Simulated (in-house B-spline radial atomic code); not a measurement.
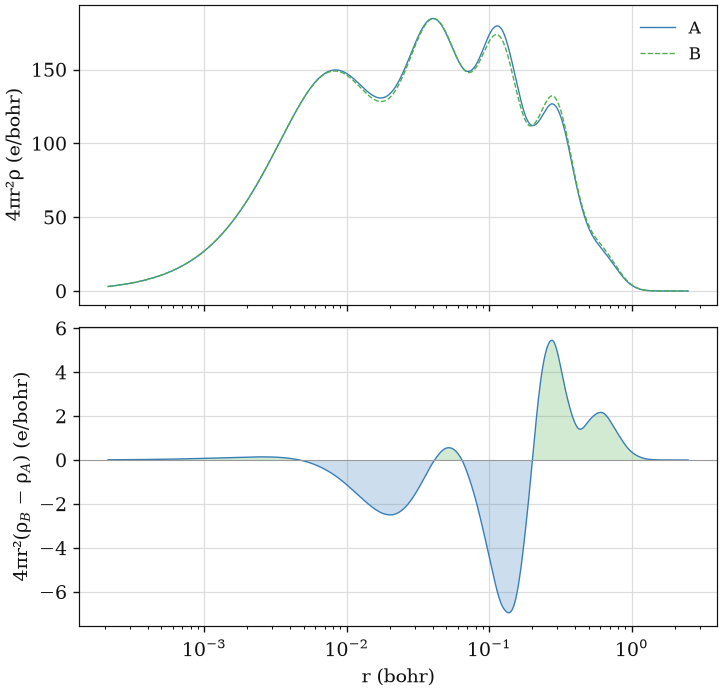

Two charge states of americium were computed: Am²⁶⁺ in [Ne] 3s2 3p5 3d10 4s2 4p6 4d10 4f14 5s2 5p6 5d2 (3p1/2: 1, 3p3/2: 4, 5d3/2: 0.8, 5d5/2: 1.2); Am²⁷⁺ in [Ar] 3d10 4s1 4p6 4d10 4f14 5s2 5p5 5d2 (5p1/2: 1, 5p3/2: 4, 5d3/2: 0.8, 5d5/2: 1.2). Computed with an in-house B-spline radial code: Dirac-Hartree-Fock, average of configuration, Fermi nucleus, basis-set limit.

The plot shows both radial densities and the radial density of run B less that of run A; on the logarithmic r axis, areas aren't charges.

Which run is A and which is B? Where does the charge move?

Answer. A is Am²⁷⁺ in [Ar] 3d10 4s1 4p6 4d10 4f14 5s2 5p5 5d2 (5p1/2: 1, 5p3/2: 4, 5d3/2: 0.8, 5d5/2: 1.2); B is Am²⁶⁺ in [Ne] 3s2 3p5 3d10 4s2 4p6 4d10 4f14 5s2 5p6 5d2 (3p1/2: 1, 3p3/2: 4, 5d3/2: 0.8, 5d5/2: 1.2). B holds 1.6 electrons more than A where the difference is positive (most at r = 0.27 bohr) and 0.63 electrons fewer where it is negative (most at r = 0.14 bohr), a net change of +1. The energy of B less that of A is 3242 eV.

Timing: of two timed runs behind this, the shorter took 0.85 s of wall time and the longer 0.87 s, on one thread (processor not recorded).
